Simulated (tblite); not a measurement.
## Relaxed scan of C₅H₉FSi₂

C₅H₉FSi₂, SMILES C#C[SiH2][Si@H]1C[C@@H](F)C1, computed with GFN2-xTB relaxed scan under a harmonic restraint, gas phase (tblite 0.8.0).

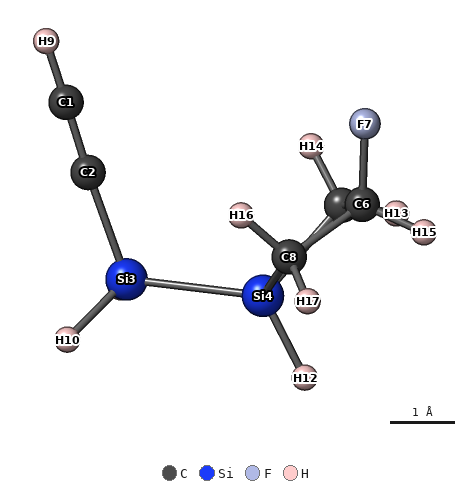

Figure 1. The structure (ball-and-stick view, seen at a tilt; atoms are numbered from 1 in the order of the input).

### Input file
```
{"job": {"xc": "GFN2-xTB", "basis": "xTB", "coordinate": [["t", [3, 4, 5, 7], 1.0]], "kind": "drive"}, "charge": 0, "multiplicity": 1}
C      3.146839     1.095293     0.764225
C      2.632933     0.066607     0.411190
Si     1.767943    -1.477569    -0.127797
Si    -0.502169    -1.071216    -0.291675
C     -1.352600    -0.082123     1.117142
C     -1.927161     0.896481     0.091777
F     -1.795367     2.216796     0.478156
C     -1.085707     0.550731    -1.137888
H      3.608072     1.989856     1.072652
H      2.367886    -1.873395    -1.408642
H      2.086794    -2.508893     0.868428
H     -1.364673    -2.192507    -0.709990
H     -2.100128    -0.548481     1.753320
H     -0.643626     0.435753     1.761191
H     -2.997624     0.743670    -0.077720
H     -0.287364     1.281938    -1.254689
H     -1.648699     0.522399    -2.067074
```

The first line tells a small driver script what to run in tblite; the rest is the geometry in Å.

Hardware: 1 CPU thread, shared host.

Command:
```bash
OMP_NUM_THREADS=1 python <driver script> task.json out
```

### What the program printed
```
point  coordinate     E/eV
  0     -7.500     -635.98984
  1     -0.300     -635.97856
  2      7.100     -635.96909
  3     14.300     -635.96005
```

### Summary

```tsv
quantity	value
outcome	converged
wall time	1.3 s
peak memory	0.19 GiB
```

Hardware: one thread of Arm Neoverse V1. The machine was shared with other jobs.
